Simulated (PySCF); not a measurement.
# C4H10O2Si3: what the fields show

```xyz
19

C     2.4255   -0.6993   -0.8745
C     1.0064   -0.2416   -0.6927
O     0.1151   -0.5784   -1.4659
C     0.7067    0.6099    0.4513
Si   -0.2380   -0.6081    1.6803
Si   -2.1609   -0.8894    0.3827
Si   -1.8112    0.9823   -0.9565
C    -0.3092    1.6458    0.0672
O    -0.2332    2.7837    0.4713
H     2.8103   -1.1049    0.0588
H     3.0431    0.1547   -1.1505
H     2.4832   -1.4490   -1.6596
H     1.5884    1.0403    0.9244
H     0.7590   -1.6667    1.9161
H    -0.2441    0.1495    2.9372
H    -3.3422   -0.8942    1.2660
H    -2.1942   -2.2215   -0.2327
H    -2.8268    2.0320   -0.7347
H    -1.5877    0.9639   -2.3956
```

Geometry: GFN2-xTB.

Theory: PBE0/pcSseg-1, SCF density, gas phase, non-relativistic in PySCF.

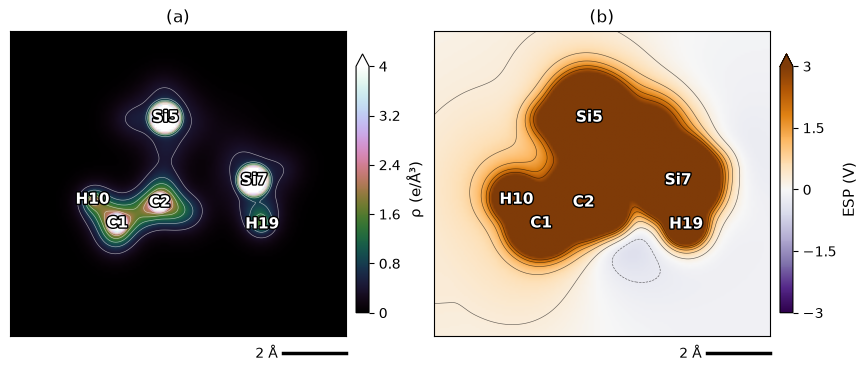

Figure 1. (a) electron density; (b) electrostatic potential on the plane of atoms C2, C1 and H10.

Read the bonding off the picture.

Answer. The section cuts through C, Si and H sites. C–H (1.09 Å): ρ at the midpoint is about 2 e/Å³. C–C (1.50 Å): ρ is about 1.7 e/Å³ halfway. Si–H (1.46 Å): the density is about 0.81 e/Å³ at the midpoint. In this plane, outside the dense part of the molecule, the potential is most negative (−0.5 V) near O3, which lies off the plane.

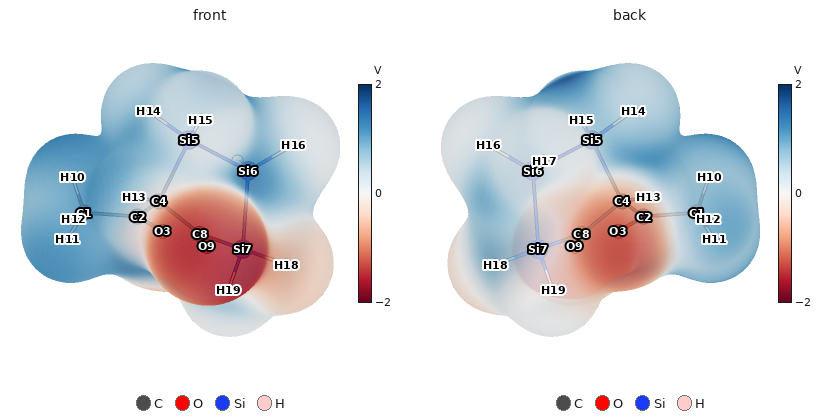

Figure 2. The molecular electrostatic potential painted on the density surface at 0.002 e/bohr³, seen from the front and from behind; the colour scale runs from red (negative) to blue (positive).

Where is the surface potential most negative and most positive?

Answer. The most negative region (about −1.7 V) lies over O9, the most positive (about +1.6 V) over Si5. O9 is a likely acceptor of a hydrogen bond.

What dipole moment does the calculation give?

Answer. Its dipole moment is 3.50 D.

Run time: the PBE0/pcSseg-1 NMR shielding run behind this (19 atoms in its input) took 64 s of wall time on one thread of Arm Neoverse V1, with a peak memory of 0.99 GiB. The host was shared, so the time is rough.
